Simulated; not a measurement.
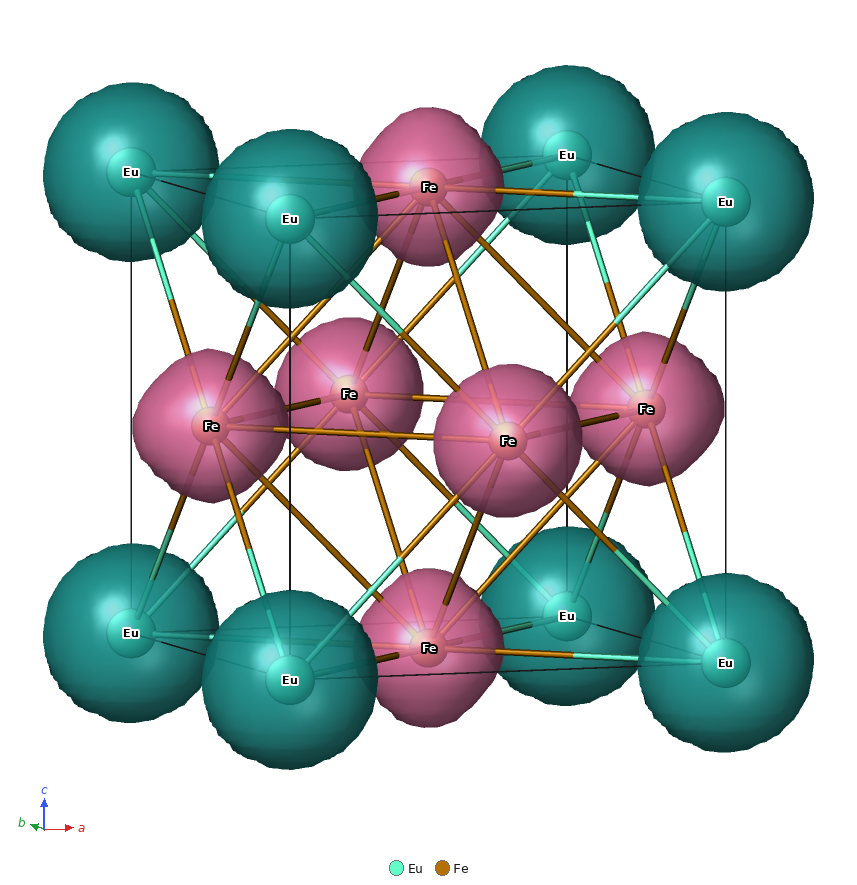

EuFe$_{3}$. Isosurfaces of the magnetisation density (up minus down) at +0.6 (teal) and −0.6 e/Å³ (pink), seen slightly off an axis. Sticks mark near contacts.

Space group Pm-3m; started from the AuCu3 prototype, which need not be the ambient phase; no Hubbard U on the f states and no spin–orbit coupling; spin-polarised.

Method: DFT PBE, scalar-relativistic, plane waves, PAW.

```
Eu Fe
1.0
     3.96284    0.00000    0.00000
     0.00000    3.96284    0.00000
     0.00000    0.00000    3.96284
Eu Fe
1 3
Direct
  0.00000 0.00000 0.00000
  0.00000 0.50000 0.50000
  0.50000 0.50000 0.00000
  0.50000 0.00000 0.50000
```

### Which atoms carry the moments, and with what signs?

The largest spin moments sit on Eu: +6.5 μB; Fe: −2.5 μB (×3) in one cell of 4 atoms. The cell of the calculation (4 atoms) carries 0.4 μB of net spin moment.

Cost: the PBE single point behind this (4 atoms in its input) took 15 s (wall time) on 2 threads of Arm Neoverse V2, with a peak memory of 0.5 GiB. The host was shared with other jobs. The program was a development build.
